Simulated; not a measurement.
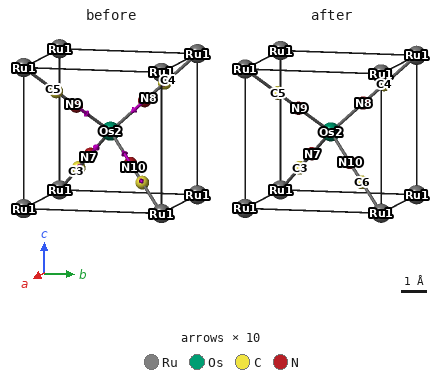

The structure of a crystal of OsRuC4N4 (a generated structure, set up in P-43m) (coarse preliminary run) before (left) and after (right) a relaxation, at one scale. The purple arrows give the displacements (the part carried along by the change of the cell is left out), 10 times their true length.

A ball-and-stick model of the cell of the calculation, seen slightly off an axis.

All numbers below come from an electronic-structure code, DFT PBE, scalar-relativistic, plane waves, PAW.

Input file:
```yaml
crystal:
  lattice:
    - [5.83239242, 0.0, 0.0]
    - [0.0, 5.83239242, 0.0]
    - [0.0, 0.0, 5.83239242]
  atoms:
    - { symbol: Ru, position: [0.0, 0.0, 0.0], spin: 1.0 }
    - { symbol: Os, position: [0.5, 0.5, 0.5], spin: 1.0 }
    - { symbol: C, position: [0.18768561, 0.18768561, 0.18768561] }
    - { symbol: C, position: [0.18768561, 0.81231439, 0.81231439] }
    - { symbol: C, position: [0.81231439, 0.18768561, 0.81231439] }
    - { symbol: C, position: [0.81231439, 0.81231439, 0.18768561] }
    - { symbol: "N", position: [0.30350426, 0.30350426, 0.30350426] }
    - { symbol: "N", position: [0.30350426, 0.69649574, 0.69649574] }
    - { symbol: "N", position: [0.69649574, 0.30350426, 0.69649574] }
    - { symbol: "N", position: [0.69649574, 0.69649574, 0.30350426] }
basis:
  ecutwfc: 420
kpoints:
  mp_grid: { grid: [4, 4, 4] }
hamiltonian:
  xc: pbe
scf:
  occupations: { method: gaussian, width: 0.1 }
  lower_state_search: "off"
output:
  forces: true
  stress: true
  eigenvalues: true
  populations: true
magnetization:
  spin_polarized: true
relax:
  adjacent_minimum: "off"
  f_tol: 0.04
  max_steps: 70
  cell: { stress_tol: 0.4 }
```

Command:
```bash
dft run input.yaml --threads 1 --pin off --max-ram 2560MiB --backend cpu --events-out ev --progress --plain --runs-dir out
```

Q: Describe what moved and what it gained.

A: Over 3 accepted moves (4 points after the start) the energy falls by 0.677 eV per cell of the calculation. Largest force component: 2.8 eV/Å at the start, 0.029 eV/Å at the end. Pressure: 0.70 GPa at the start and −0.33 GPa at the end. The SCF was repeated once at an unchanged geometry on a basis and grid sized afresh for the cell, which shifted the energy by 10.9 meV per cell of the calculation at most. The largest moves relative to the cell, 0.082 Å, are those of N7, N8, N9 and N10. N8 goes along [1 −1 −1]. By element the largest moves are N 0.082 Å, C 0.026 Å. Os and Ru stay in place. Cell: a = b = c 5.832 → 5.760 Å (−1.2 %). Volume −3.7 %. Some distances before and after: Os2–N10 1.985 → 1.878 Å, C3–N7 1.170 → 1.212 Å. The space group stays P-43m (No. 215). The program noted that the starting moments weren't kept. Cost: 95 s on 1 thread of Intel(R) Xeon(R) Platinum 8259CL CPU @ 2.50GHz (Skylake/Cascade Lake), with other jobs on the host, peak memory 0.54 GiB.
